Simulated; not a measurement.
# ZrSe₂ (slab): what the fields show

Input

```
crystal:
  lattice:
    - [3.7546338343, 0.0, 0.0]
    - [-1.8773169171, 3.2516082824, 0.0]
    - [0.0, 0.0, 23.8752120496]
  atoms:
    - { symbol: Zr, position: [0.0, 0.0, 0.2552355556] }
    - { symbol: Se, position: [0.3333333333, 0.6666666667, 0.3219911098] }
    - { symbol: Se, position: [0.6666666667, 0.3333333333, 0.1884800014] }
    - { symbol: Zr, position: [-0.2222222222, 0.2222222222, 0.5399495096] }
    - { symbol: Se, position: [0.1111111111, 0.8888888889, 0.6067050638] }
    - { symbol: Se, position: [0.4444444444, 0.5555555556, 0.4731939554] }
basis:
  ecutwfc: 420
kpoints:
  mp_grid: { grid: [9, 9, 1] }
hamiltonian:
  xc: pbe
  pseudopotentials: { kind: paw, paw: { folder: soft_1 } }
  dispersion: d3bj
scf:
  occupations: { method: gaussian, width: 0.05 }
output:
  forces: true
  eigenvalues: true
  write_density: true
  write_potential: true
  elf: true
  volumetric_format: npy
efield:
  axis: 3
  dipole_correction: true
  ramp_width: 0.04
```

Command:

```sh
dft run input.yaml --threads 2 --pin off --max-ram 6144MiB --backend cpu --events-out ev --progress --plain --runs-dir out
```

A point of a scan over the structure, not its minimum; PAW files of the earlier set (soft_1).

The calculation used DFT PBE+D3(BJ), scalar-relativistic, plane waves, PAW.

Core electrons are frozen (PAW), and the valence fields are smoothed inside the atomic spheres.

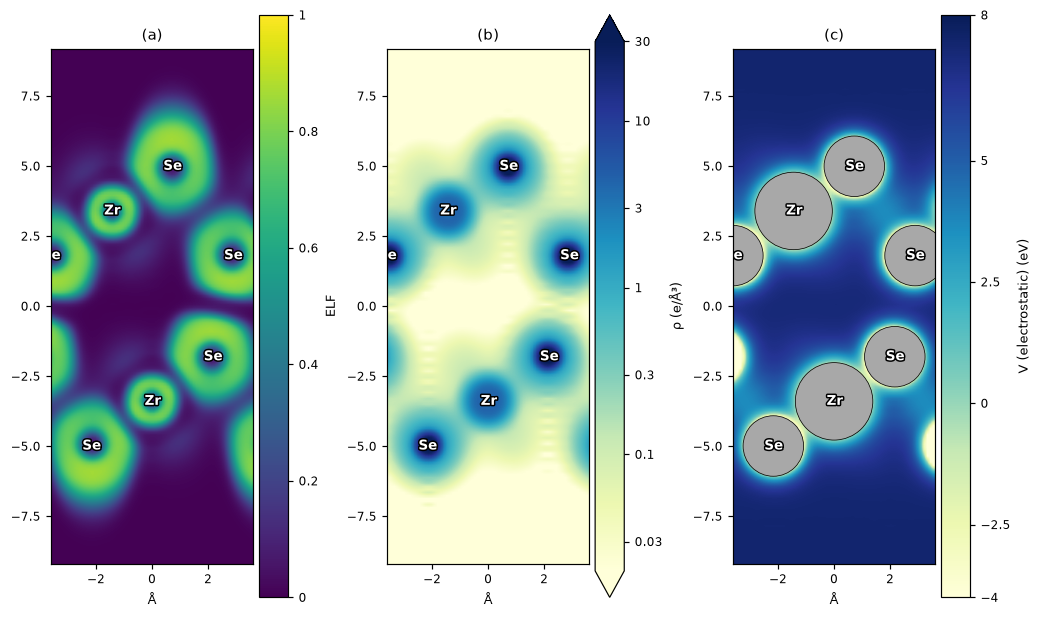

Figure 1. (a) electron localisation function; (b) valence charge density (pseudo); (c) electrostatic potential energy of an electron on the (110) plane of the calculation cell, a cut from vacuum to vacuum. Grey discs cover the atomic cores in the potential map.

**What does the map show?**

- The section cuts through Zr and Se sites.
- Zr–Se (2.69 Å): ρ is about 0.39 e/Å³ halfway; the ELF is about 0.45 at the midpoint.
- The density dies away to nearly zero in the vacuum.
- The features right at Zr lie inside the PAW spheres, where the map follows smoothed inner orbitals and isn't to be read closely.
- Outside the cores the potential energy rises away from the atoms and is highest in the vacuum; its zero is arbitrary.

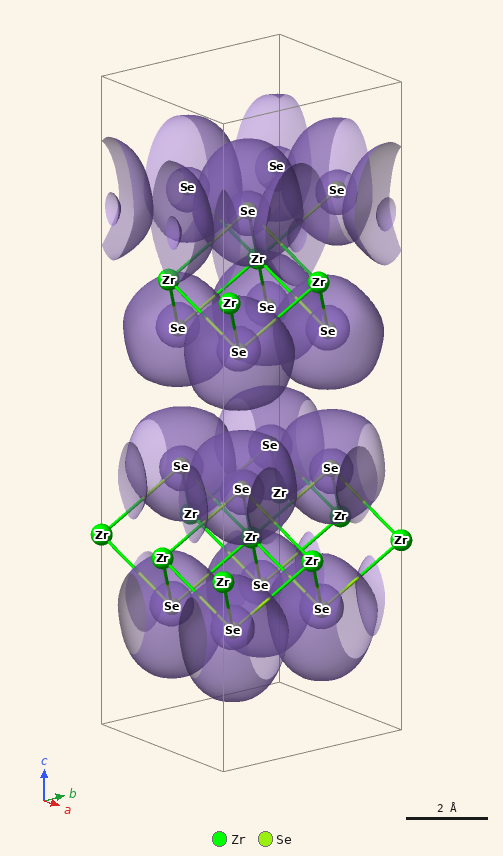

Figure 2. Isosurface of the electron localisation function at 0.6 (purple), seen slightly off an axis. Only the valence region is drawn (cores and ρ < 0.01 e/Å³ removed). Sticks mark near contacts.

**Identify the bonds, lone pairs and shells in this picture.**

At this value the surface marks out four regions wrapped around Se (the valence shell of each), counted in one cell of 6 atoms. Counts are for one cell; the picture repeats the cell along the surface.

**Metal or insulator at this level of theory?**

It is gapped, with a Kohn–Sham gap of 0.32 eV on the k-point mesh, an upper bound to the gap of this method.

Run time: the PBE+D3(BJ) single point behind this (6 atoms in its input) needed 7.3 s on 2 threads of AMD EPYC 9R45 (Zen 5), with a peak memory of 0.73 GiB. The host was shared, and the program was a development build.
